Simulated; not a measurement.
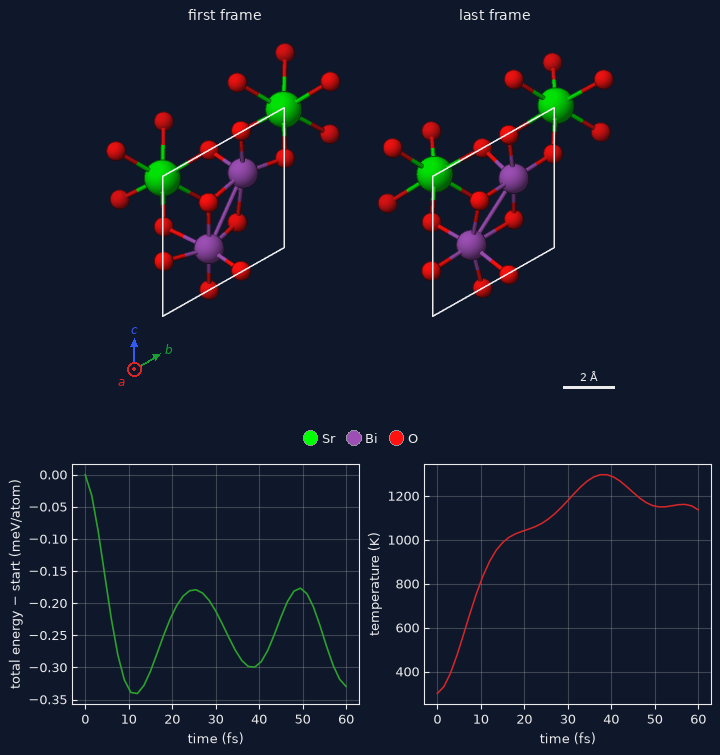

Molecular dynamics of a 9-atom cell of SrBi2O6 (cell charge −1), 60 fs long. A ball-and-stick model of the reduced simulation cell, seen along the a axis. Bonds to atoms that aren't drawn are left out. Lengths and directions refer to the drawn axes.

These are results of DFT, PAW plane waves, PBE, not measurements. Set-up: plane-wave cutoff 420 eV; k-point mesh 3 × 3 × 3; Fermi-Dirac smearing 0.1 eV; constant energy (NVE); velocities drawn for 300 K; time step 1.5 fs.

Input
```yaml
crystal:
  lattice:
    - [2.747032, 4.78944, 0.012736]
    - [-2.717546, 4.772416, 0.023058]
    - [-0.009949, 0.019917, 5.313342]
  atoms:
    - { symbol: Sr, position: [0.997081, 0.014573, 0.987266] }
    - { symbol: Bi, position: [0.381924, 0.323171, 0.489101] }
    - { symbol: Bi, position: [0.660974, 0.639539, 0.512467] }
    - { symbol: O, position: [0.645497, 0.346367, 0.257855] }
    - { symbol: O, position: [0.008457, 0.604177, 0.290236] }
    - { symbol: O, position: [0.3782, 0.995869, 0.291847] }
    - { symbol: O, position: [0.008064, 0.356916, 0.713885] }
    - { symbol: O, position: [0.382667, 0.617567, 0.729617] }
    - { symbol: O, position: [0.615027, 0.017056, 0.761565] }
kpoints:
  mp_grid: { grid: [3, 3, 3] }
magnetization:
  spin_polarized: false
scf:
  occupations: { method: fermi_dirac, width: 0.1 }
  eigensolver: { kind: davidson }
hamiltonian:
  pseudopotentials: { kind: paw }
  xc: pbe
basis:
  ecutwfc: 420
  precision: f64
md:
  timestep: 1.5
  n_steps: 40
  ensemble: nve
  temperature: 300.0
  initial_velocities: maxwell_boltzmann
  seed: 80594
total_charge: -1
```

Command:
```bash
dft run input.yaml --threads 2 --pin off --max-ram 2560MiB --backend cpu --events-out ev --progress --plain --runs-dir out
```

**How well is the energy conserved, and can the run be trusted?**

The total energy stays between −0.34 and 0 meV per atom of its start. A straight-line fit has a slope that amounts to −0.076 meV per atom over 60 fs (under 0.1 % of the mean kinetic energy), and the ripple about it is 0.2 % of the kinetic energy's fluctuation. With a drift under 2 % and a ripple under 7 %, the integration is accurate. Over the second half the temperature averages 1209 K (spread ±56 K). It is well above the start because potential energy is released as heat. The potential energy in the second half lies on average 105 meV per atom below the first frame. The first frame is far from relaxed (forces up to 6.8 eV/Å), so much of the motion is the structure settling.

Limits of the set-up: the k-point mesh is coarse for a cell with partly filled bands; an odd number of electrons was run without spin polarisation, which fails if the electron would localise; the cell is charged, on a uniform background, and energies carry no finite-size correction.

The run took 100 s on 2 threads of Intel(R) Xeon(R) Platinum 8559C (Emerald Rapids) (shared host), peak memory 0.5 GiB.
